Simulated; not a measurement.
# InB5As6: random occupations of a lattice, part 2 of 4

This session takes InB5As6 and sets out to see how the arrangement of the elements on one lattice changes energy, volume and gap.

DFT PBEsol, scalar-relativistic, plane waves, PAW. The steps go on from the part before.

## Step 3: The log goes on: elements placed on the zinc blende lattice at random

The log, continued:

```text
SCF iter   1: F=—  HF=-70330.216138 eV  |F-HF|=—  |Δ(HF+E_count)|=         —  Δρ=9.36e-5  dr2=4.06e-6  ethr=2.52e-8  ⟨swp⟩=3.0  Hψ=3457  notcnv=0
preconditioner: auto → Kerker (q_TF=auto, 2.527 Å⁻¹)  [metal: Δε(μ)=0.056 eV  Ē_g=11.156 eV  σ=0.100 eV  W_gap=0.31  n_scr=108 (ndim 8)  ℏωp=20.7 eV  f_vac=0.001  D(μ)=6.27/eV (n_scr^D=22)]
SCF iter   2: F=—  HF=-70330.216086 eV  |F-HF|=—  |Δ(HF+E_count)|=   5.23e-5  Δρ=5.12e-5  dr2=1.59e-6  ethr=1.72e-9  ⟨swp⟩=2.0  Hψ=1040  notcnv=0
SCF iter   3: F=—  HF=-70330.216092 eV  |F-HF|=—  |Δ(HF+E_count)|=   6.05e-6  Δρ=1.66e-5  dr2=2.59e-7  ethr=6.72e-10  ⟨swp⟩=2.0  Hψ=801  notcnv=0
SCF iter   4: F=—  HF=-70330.216092 eV  |F-HF|=—  |Δ(HF+E_count)|=   4.91e-7  Δρ=1.93e-6  dr2=3.24e-8  ethr=1.10e-10  ⟨swp⟩=2.0  Hψ=840  notcnv=0
SCF iter   5: F=—  HF=-70330.216092 eV  |F-HF|=—  |Δ(HF+E_count)|=   2.84e-9  Δρ=8.02e-7  dr2=1.29e-8  ethr=3.66e-12  ⟨swp⟩=4.8  Hψ=1730  notcnv=0
SCF iter   6: F=-70330.216092 eV  HF=-70330.216092 eV  |F-HF|=2.79e-9  |Δ(HF+E_count)|=   1.15e-9  Δρ=3.80e-7  dr2=2.69e-9  ethr=3.66e-12  ⟨swp⟩=4.0  Hψ=1550  notcnv=0
SCF 7 converged in 6 iterations: F = -70330.216092 eV  dr2 = 2.69e-9
relax step   7: F+E_penalty+E_count = -70330.21609249 eV  Δ(F+E_penalty+E_count) = -1.097e-2 eV  max|allowed force component| = 3.401e-2 eV/Å  Δτ_max = 0.0000 Å  P = -0.021 GPa  Ω = 373.564 Å³  stress off target by 2.48e-1 GPa  SCF on the basis re-selected at this cell (its energy is not comparable with the rows above)  (6 SCF iters)
basis re-selected at this cell: Δ(F+E_penalty+E_count) = -1.097e-2 eV, ΔP = +0.023 GPa vs the last step (what re-selecting the basis moved, of the pressure what is left beyond the Pulay correction that the steps carried, after the strain that the cell walked since its last selection, with what the two solves' SCF thresholds leave and, on support functions, any second-order correction that the steps lacked; it is no measure of the basis error at this ecutwfc). This SCF's stress stands 2.48e-1 GPa from its target on what of the cell is left free (relax.cell.stress_tol is 3.00e-1 GPa) and its largest allowed force component is 3.40e-2 eV/Å (relax.f_tol is 4.00e-2 eV/Å): within both
SCF converged after 6 iterations
Free energy (F): -70330.216092 eV
Harris-Foulkes:  -70330.216092 eV  (|F-HF|=2.79e-9)
Internal energy: -70330.184748 eV  (E = F + TS)
E sigma→0 (E₀):  -70330.200420 eV
Entropy (-TS):   -0.031344 eV (-1.306 meV/atom)
Fermi energy:    11.385934 eV
--- Per-component energies (eV) ---
  E_band       = -2696.141600
  E_kinetic    = 2200.033875
  E_local      = -23273.875692  (includes V_loc(G=0)·N_el)
  E_nonlocal   = -7155.744909
  E_hartree    = 12472.806796
  E_xc         = -1688.758670
  E_vxc        = -1530.097588  (∫ρ·V_xc dr)
  E_paw        = -30451.888315  (= ΣΔE_a)
  E_vpaw       = 2117.927183  (= ΣTr[D̂ρ^β])
  E_aug_tail   = 0.000116  (compensation charges beyond the density's cutoff)
  E_ewald      = -22444.974008
  E_core_change = 12.216059  (= ΣΔE_core)
  E_smearing   = -0.031344  (= −TS)
  E_closure    = 0.000000  (closes the sum)
  Σ components = -70330.216092   (vs F -70330.216092, Δ=0.00e0)
--- Forces (eV/Å), atoms counted from 1 ---
  atom   1  B      0.00825636     0.00343326     0.01376841
  atom   2  B     -0.01555730     0.03349246    -0.00985703
  atom   3  B     -0.01587326     0.00334194    -0.01366825
  atom   4  B     -0.00388616     0.02995222     0.00000740
  atom   5  B     -0.00275801    -0.02609192    -0.00172806
  atom   6  B     -0.01736786     0.03400927    -0.00816197
  atom   7  B      0.01290323     0.00486261     0.01674458
  atom   8  B     -0.01484039     0.00048779    -0.01301020
  atom   9  B     -0.00483367    -0.02919959    -0.00275377
  atom  10  B     -0.00421211     0.02913965     0.00139464
  atom  11  As     0.00989146    -0.01470672     0.00128598
  atom  12  As    -0.00886147    -0.02466604    -0.01048627
  atom  13  As     0.01378315    -0.01585056     0.01222700
  atom  14  As     0.00221058    -0.02089042     0.00865727
  atom  15  As     0.00089726    -0.00945026     0.00098646
  atom  16  As     0.01249881     0.01620475     0.00725636
  atom  17  As    -0.00748917    -0.02485236    -0.01190718
  atom  18  As     0.00404884    -0.01259109    -0.00495398
  atom  19  As     0.00474162    -0.01787201     0.00654990
  atom  20  As     0.01502935    -0.01597118     0.01190978
  atom  21  As     0.01336533     0.01950757     0.00798998
  atom  22  As     0.00344014    -0.00886072    -0.00091446
  atom  23  In    -0.00313385     0.02429678    -0.00421036
  atom  24  In    -0.00226064     0.02227154    -0.00713400
  max |Σ_I F_I| component: 7.76e-6 eV/Å
--- Stress (GPa, compression-positive) ---
       -0.131868       0.011278       0.094012
        0.011278       0.236816      -0.021510
        0.094012      -0.021510      -0.169126
  P = ⅓ Tr σ = -0.0214 GPa (-0.214 kbar)
--- Band table (eV) ---
  k-point 0: bands = ["-25.4602", "-25.4601", "-25.4554", "-25.4553", "-25.4529", "-25.4528", "-25.4432", "-25.4431", "-25.4416", "-25.4416", "-25.3925", "-25.3922", "-25.3863", "-25.3861", "-25.3831", "-25.3829", "-25.3744", "-25.3742", "-25.3685", "-25.3683", "-25.3334", "-25.3333", "-25.3234", "-25.3234", "-25.3202", "-25.3201", "-25.3174", "-25.3173", "-25.3146", "-25.3145", "-25.3143", "-25.3143", "-25.3055", "-25.3055", "-25.3054", "-25.3054", "-25.3021", "-25.3020", "-25.3002", "-25.3001", "-25.0408", "-25.0408", "-25.0276", "-25.0275", "-25.0262", "-25.0261", "-25.0140", "-25.0139", "-25.0133", "-25.0133", "-24.8283", "-24.8274", "-24.8250", "-24.8240", "-24.8186", "-24.8175", "-24.8039", "-24.8032", "-24.7855", "-24.7847", "-4.3032", "-4.2454", "-4.1703", "-4.1344", "-4.0673", "-4.0387", "-3.8938", "-3.8808", "-3.8673", "-3.8654", "-3.4974", "-2.8681", "-2.6777", "-2.6751", "-2.1122", "-1.6260", "-1.4784", "-1.2602", "-1.0384", "-0.7330", "-0.5342", "-0.3913", "2.7145", "2.7489", "2.8702", "2.9632", "3.2855", "3.5372", "3.7650", "4.3325", "4.7927", "4.9228", "4.9562", "5.1221", "5.3751", "5.4291", "5.7099", "6.0538", "6.2128", "6.4091", "6.5678", "6.6395", "6.7949", "6.9403", "7.0110", "7.0228", "7.3826", "7.5921", "7.7486", "7.8228", "7.9398", "8.1720", "8.3933", "8.7758", "9.2468", "9.2487", "9.4568", "9.8922", "12.3142", "12.4164", "12.8459", "12.9969", "13.1242", "13.2388", "13.4722", "13.5141", "13.6068", "13.8624", "14.0178", "14.0243", "14.3968", "14.7015", "14.7327", "14.9029", "15.0216", "15.0491", "15.1492", "15.4841", "15.4912", "15.6227", "15.7101", "15.9288"]
  k-point 1: bands = ["-25.4602", "-25.4601", "-25.4554", "-25.4553", "-25.4529", "-25.4528", "-25.4432", "-25.4431", "-25.4416", "-25.4416", "-25.3925", "-25.3922", "-25.3863", "-25.3861", "-25.3831", "-25.3829", "-25.3744", "-25.3742", "-25.3685", "-25.3683", "-25.3334", "-25.3333", "-25.3234", "-25.3234", "-25.3202", "-25.3201", "-25.3174", "-25.3173", "-25.3146", "-25.3145", "-25.3143", "-25.3143", "-25.3055", "-25.3055", "-25.3054", "-25.3054", "-25.3021", "-25.3020", "-25.3002", "-25.3001", "-25.0408", "-25.0408", "-25.0276", "-25.0275", "-25.0262", "-25.0261", "-25.0140", "-25.0139", "-25.0133", "-25.0133", "-24.8283", "-24.8274", "-24.8250", "-24.8240", "-24.8186", "-24.8175", "-24.8039", "-24.8032", "-24.7855", "-24.7847", "-4.3032", "-4.2454", "-4.1703", "-4.1344", "-4.0673", "-4.0387", "-3.8938", "-3.8808", "-3.8673", "-3.8654", "-3.4975", "-2.8681", "-2.6777", "-2.6750", "-2.1122", "-1.6261", "-1.4785", "-1.2603", "-1.0383", "-0.7328", "-0.5342", "-0.3915", "2.7146", "2.7493", "2.8703", "2.9630", "3.2856", "3.5370", "3.7665", "4.3315", "4.7917", "4.9221", "4.9554", "5.1223", "5.3745", "5.4296", "5.7105", "6.0535", "6.2146", "6.4085", "6.5690", "6.6392", "6.7947", "6.9393", "7.0113", "7.0233", "7.3827", "7.5924", "7.7487", "7.8224", "7.9403", "8.1720", "8.3934", "8.7761", "9.2459", "9.2486", "9.4569", "9.8921", "12.3149", "12.4153", "12.8451", "12.9969", "13.1252", "13.2336", "13.4721", "13.5137", "13.6107", "13.8626", "14.0185", "14.0252", "14.3974", "14.7024", "14.7319", "14.9031", "15.0236", "15.0482", "15.1486", "15.4816", "15.4913", "15.6235", "15.7102", "15.9296"]
  k-point 2: bands = ["-25.4607", "-25.4597", "-25.4557", "-25.4551", "-25.4538", "-25.4518", "-25.4464", "-25.4426", "-25.4407", "-25.4397", "-25.3928", "-25.3921", "-25.3872", "-25.3852", "-25.3848", "-25.3819", "-25.3762", "-25.3716", "-25.3694", "-25.3674", "-25.3342", "-25.3326", "-25.3260", "-25.3214", "-25.3212", "-25.3192", "-25.3178", "-25.3171", "-25.3156", "-25.3154", "-25.3135", "-25.3127", "-25.3064", "-25.3061", "-25.3050", "-25.3048", "-25.3044", "-25.3011", "-25.2992", "-25.2987", "-25.0422", "-25.0398", "-25.0288", "-25.0271", "-25.0264", "-25.0253", "-25.0153", "-25.0149", "-25.0129", "-25.0110", "-24.8287", "-24.8270", "-24.8251", "-24.8240", "-24.8187", "-24.8175", "-24.8068", "-24.8002", "-24.7862", "-24.7840", "-4.3366", "-4.3358", "-4.2286", "-4.1118", "-4.0091", "-3.9818", "-3.9497", "-3.9186", "-3.8511", "-3.8206", "-3.8095", "-3.1029", "-2.3969", "-1.8988", "-1.8234", "-1.7322", "-1.5851", "-1.0389", "-1.0014", "-0.7221", "-0.6679", "-0.4552", "2.4749", "2.4784", "2.6746", "2.7892", "2.9224", "2.9602", "3.2380", "3.3315", "4.2893", "4.7193", "5.3507", "5.4479", "5.4551", "5.7344", "6.1096", "6.1203", "6.6686", "6.7973", "6.8159", "7.0982", "7.1146", "7.1412", "7.3065", "7.5194", "7.5741", "7.8612", "7.9949", "8.2165", "8.2469", "8.3518", "8.3937", "9.0730", "9.2917", "9.3004", "9.8219", "11.4061", "11.9332", "11.9381", "12.1590", "12.4734", "12.6689", "12.8593", "12.9244", "13.1036", "13.1261", "13.1951", "13.4069", "13.6280", "13.8095", "14.1483", "14.2277", "14.2321", "14.3734", "14.5544", "14.9020", "15.1074", "15.2691", "15.2761", "15.4614", "15.5705"]
  k-point 3: bands = ["-25.4607", "-25.4597", "-25.4557", "-25.4551", "-25.4538", "-25.4518", "-25.4464", "-25.4426", "-25.4407", "-25.4397", "-25.3928", "-25.3921", "-25.3872", "-25.3852", "-25.3848", "-25.3819", "-25.3762", "-25.3716", "-25.3694", "-25.3674", "-25.3342", "-25.3326", "-25.3260", "-25.3214", "-25.3212", "-25.3192", "-25.3178", "-25.3171", "-25.3156", "-25.3154", "-25.3135", "-25.3127", "-25.3064", "-25.3061", "-25.3050", "-25.3048", "-25.3044", "-25.3011", "-25.2992", "-25.2987", "-25.0422", "-25.0398", "-25.0288", "-25.0271", "-25.0264", "-25.0253", "-25.0153", "-25.0149", "-25.0129", "-25.0110", "-24.8287", "-24.8270", "-24.8251", "-24.8240", "-24.8187", "-24.8175", "-24.8068", "-24.8002", "-24.7861", "-24.7840", "-4.3500", "-4.3355", "-4.2032", "-4.1127", "-4.0078", "-3.9775", "-3.9497", "-3.9187", "-3.8708", "-3.8207", "-3.8095", "-3.1039", "-2.4217", "-1.8568", "-1.8553", "-1.6681", "-1.3765", "-1.2746", "-1.2590", "-0.6810", "-0.4321", "-0.4250", "2.2287", "2.3646", "2.5448", "2.5666", "3.0238", "3.0752", "3.6505", "3.7946", "4.2204", "4.4185", "5.0562", "5.6560", "5.7351", "5.8082", "6.0363", "6.0891", "6.3949", "6.6214", "6.8386", "6.8493", "6.8703", "7.3752", "7.4736", "7.4770", "7.6056", "7.8001", "8.0999", "8.1614", "8.4411", "8.6264", "8.7368", "8.8238", "9.1708", "9.2433", "9.7947", "11.2882", "11.3497", "12.2508", "12.5210", "12.7459", "12.8060", "12.8690", "12.9483", "12.9832", "13.0654", "13.0772", "13.2218", "13.4854", "13.9391", "14.2566", "14.3398", "14.3761", "14.6649", "14.6777", "14.6810", "15.0725", "15.0738", "15.1700", "15.1912", "15.4752"]
--- Relaxed structure (6 steps of the walk, 6 accepted, 1 SCFs on fresh bases) ---
  F+E_penalty+E_count = -70330.21609249 eV   max|allowed force component| = 3.401e-2 eV/Å   (the final SCF, on the basis selected at the relaxed cell)
  cell:  # Å, volume = 373.5641 Å³
    - [-4.973108710003502, -4.966310352784849, -0.032792201211753635]
    - [0.03193948934167211, 4.9671630646549305, 4.9752883038544224]
    - [-5.072816931729168, 5.033226373298762, -5.073291101839926]
  atoms:
    - { symbol: B, position: [0.4945739510215145, 1.0044124150237097, 1.022268428062955] }
    - { symbol: B, position: [0.0037024473444633183, 0.9953481349212089, 1.0002827075819265] }
    - { symbol: B, position: [0.33115064997455546, 0.16791760100779135, 0.6592589127608863] }
    - { symbol: B, position: [0.6627830414802571, 0.3362596402931704, 0.3347347279200004] }
    - { symbol: B, position: [0.171328224434624, 0.32771866438541797, 0.312769100198024] }
    - { symbol: B, position: [0.5036804076621327, 0.4953204087547861, 0.0002778942281154162] }
    - { symbol: B, position: [0.9946259474986299, 0.5044079072574208, 1.022283433697897] }
    - { symbol: B, position: [0.8311904026560228, 0.6678736917275921, 0.6592727663282534] }
    - { symbol: B, position: [0.6713128859067047, 0.8277290871523033, 0.31271054374122254] }
    - { symbol: B, position: [0.1627766423860796, 0.8362557743661769, 0.334753542183354] }
    - { symbol: As, position: [0.33216547447511235, 0.16700654505719437, 0.9120749303204763] }
    - { symbol: As, position: [0.8320755351679019, 0.16700224660498586, 0.9622446849879521] }
    - { symbol: As, position: [0.6478534732664759, 0.35124154548452363, 0.5707306080625549] }
    - { symbol: As, position: [0.1873022127754922, 0.31186071856422437, 0.5465301185974725] }
    - { symbol: As, position: [0.5050386318895178, 0.4940138247082031, 0.23631301808308963] }
    - { symbol: As, position: [0.9966826040866635, 0.5024638090916351, 0.2603638424844067] }
    - { symbol: As, position: [0.3320990583273847, 0.6670177048116714, 0.9622238697221726] }
    - { symbol: As, position: [0.8321574792089176, 0.6670246284310404, 0.9120186719996519] }
    - { symbol: As, position: [0.6874329406406777, 0.8118100811370718, 0.546436373204075] }
    - { symbol: As, position: [0.14789543009300138, 0.851289557476786, 0.570741919715055] }
    - { symbol: As, position: [0.49668716646200783, 0.0024449880572320892, 0.26035029187689007] }
    - { symbol: As, position: [0.0050785364722242266, -0.005957376300567169, 0.23631501113878386] }
    - { symbol: In, position: [0.830814378044953, 0.16815869432031866, 0.6797563888946265] }
    - { symbol: In, position: [0.33101668802468537, 0.6683630288661027, 0.6797285656101583] }
```

Wall time 80 s (4 threads of Arm Neoverse V1, shared host); peak memory 1.2 GiB.

The steps of the relaxation:

```tsv
step	energy from step 1 (eV/cell)	largest force component (eV/Å)	pressure (GPa)	volume (Å³)
1	0.0000	11.7160	17.21	355.40
2	-7.8495	4.8475	5.35	367.88
3	-9.9818	1.1567	-1.92	382.83
4	-10.2640	0.2102	0.30	372.90
5	-10.2852	0.0587	0.03	373.58
6	-10.2878	0.0336	-0.04	373.56
7	-10.2988	0.0340	-0.02	373.56
```

Step 1 is the start. Step 7 repeats the geometry before on a plane-wave basis chosen anew for that cell, so the energy can jump there without any move; the table keeps such jumps.

| input's cell | before | after | change |
| --- | --- | --- | --- |
| a (Å) | 6.946 | 7.028 | +1.2 % |
| b (Å) | 6.946 | 7.030 | +1.2 % |
| c (Å) | 8.507 | 8.764 | +3.0 % |
| α (°) | 90.00 | 90.37 | +0.37° |
| β (°) | 90.00 | 89.63 | -0.37° |
| γ (°) | 120.00 | 120.38 | +0.38° |
| volume (Å³/atom) | 14.81 | 15.57 | +5.1 % |

The largest move, 0.43 Å, apart from the change of the cell, is shared by several atoms, As14 among them.

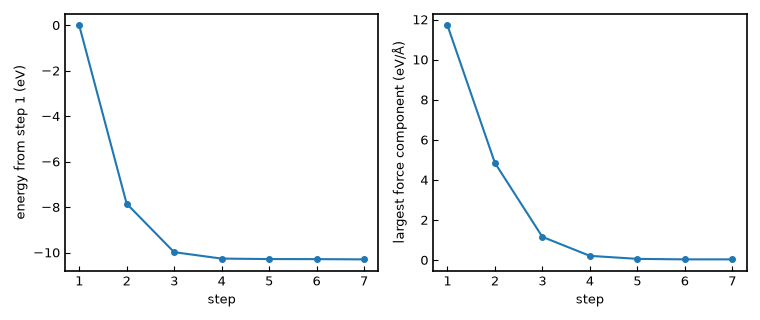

How energy and force went from step to step.

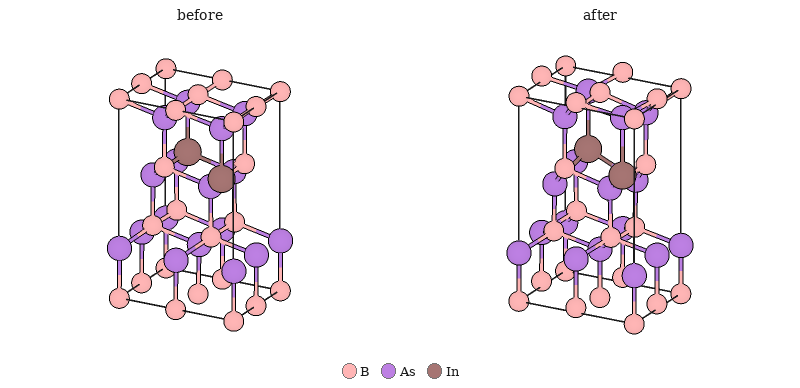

Before and after, at one scale, seen slightly off an axis. One cell is drawn; atoms on the faces stand again on the opposite ones.

(Continued in part 3 of 4.)
